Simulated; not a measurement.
# Vibrational modes of LiBeH₃

LiBeH₃, cubic, space group Pm3̄m (No. 221). The arrows show how the atoms move in two of the vibrations at the zone centre; half a period later all arrows turn round. Modes computed with LDA by density-functional perturbation theory on 4 × 4 × 4 wavevectors (a plane-wave cutoff of 1034 eV and 8 × 8 × 8 k-points), at the computed lattice constants.

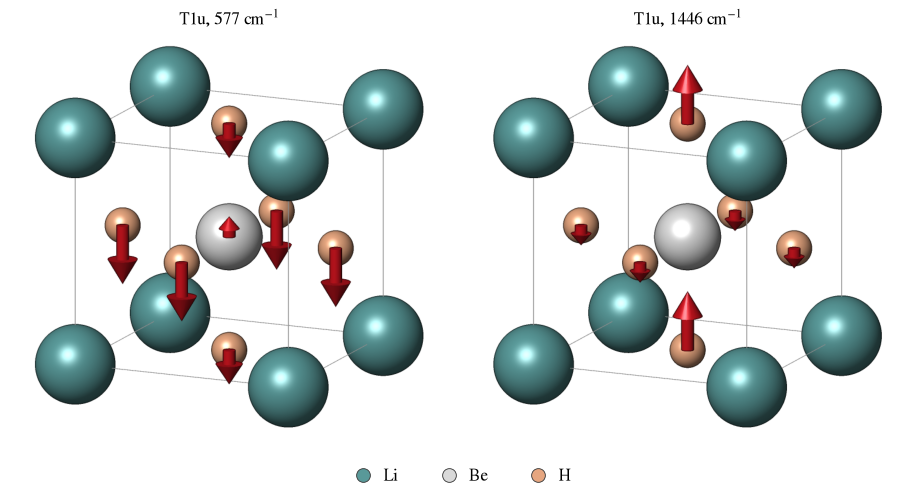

- The T1u mode at 577 cm⁻¹ is threefold, so the motion can also point elsewhere; in it H has 68 % of the kinetic energy.
- The T1u mode at 1446 cm⁻¹ is threefold, so the motion can also point elsewhere; in it H has 99 % of the kinetic energy. It absorbs infrared light.
- The electric field that a polar vibration sets up near the zone centre splits off a longitudinal mode at a higher frequency, which isn't drawn here.

Away from the zone centre this structure has imaginary frequencies with LDA, so it isn't stable at this level.

This is a hypothetical crystal: its structure was drawn up for calculations, not measured.

Cost of the run (DFPT phonons, LDA, LiBeH3, 5 atoms, k-mesh 8×8×8, cutoff 1034 eV, q-mesh 4×4×4): 1.9 min of wall time on 4 threads of Intel Xeon 6975P-C (Granite Rapids), shared host.
